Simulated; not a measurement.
# Where Se sits on Ir(111)

Se atoms on one face of an Ir(111) slab of four planes, one for every nine atoms of the outermost plane. The atoms were relaxed with PBE. Deeper planes are drawn paler.

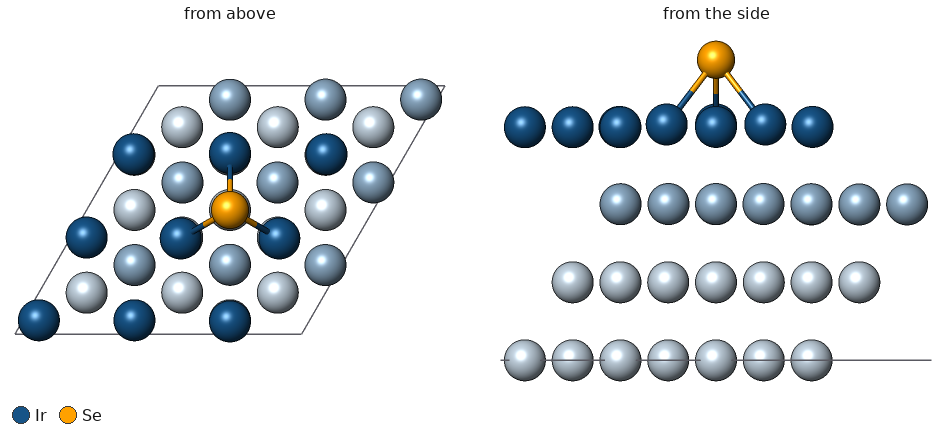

Each Se sits in a hollow between three atoms, 1.89 Å above the outermost plane of Ir, with Se–Ir distances of 2.45 Å. No atom of the second plane lies below it, which makes it the fcc hollow. Whether another site would be lower in energy isn't told by this run.

The run (relaxation of atoms, PBE, Ir36Se, 37 atoms, k-mesh 4×4×1, cutoff 420 eV) took 11 min on 4 threads of Arm Neoverse V1, shared host.
